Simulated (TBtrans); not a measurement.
# Electron transmission: Pt chain with one Ti atom in line

The transmission of a Pt chain with one Ti atom in line, at zero bias (LDA in SIESTA and TBtrans, DZP basis). The grey steps count the channels that the perfect lead has open at each energy, the most that could pass. Spin–orbit coupling is left out. Both spins are treated alike.

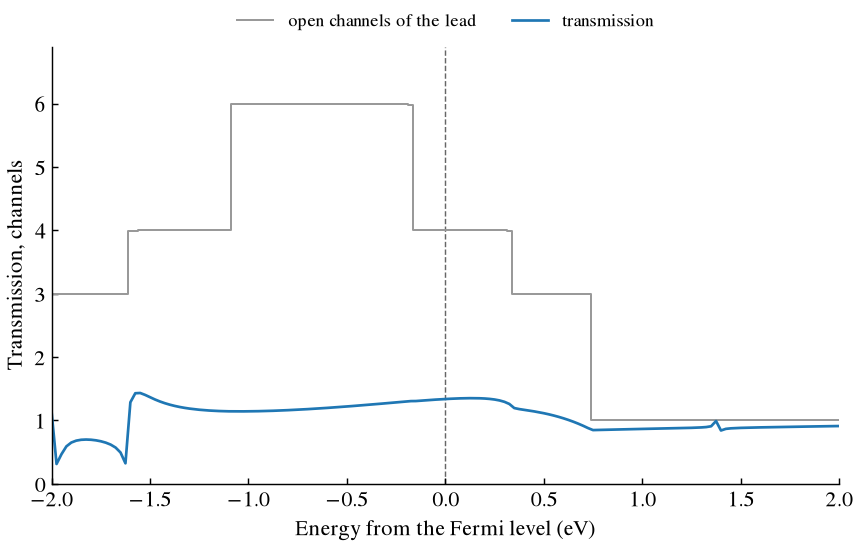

At the Fermi level the lead offers four channels for each spin, of which 1.34 get through. That makes a conductance of 1.34 G₀ (G₀ = 2e²/h). The leads are straight, evenly spaced chains, which a free chain of such atoms needn't be.

Values given without a source come from calculations.

Measured cost: 2.4 s on 4 MPI ranks of Arm Neoverse V2, shared host (TBtrans, transmission, LDA, TiPt12, 13 atoms, k-mesh 1×1×2, basis DZP, transverse mesh 1×1). The earlier runs whose files it reads are not counted.
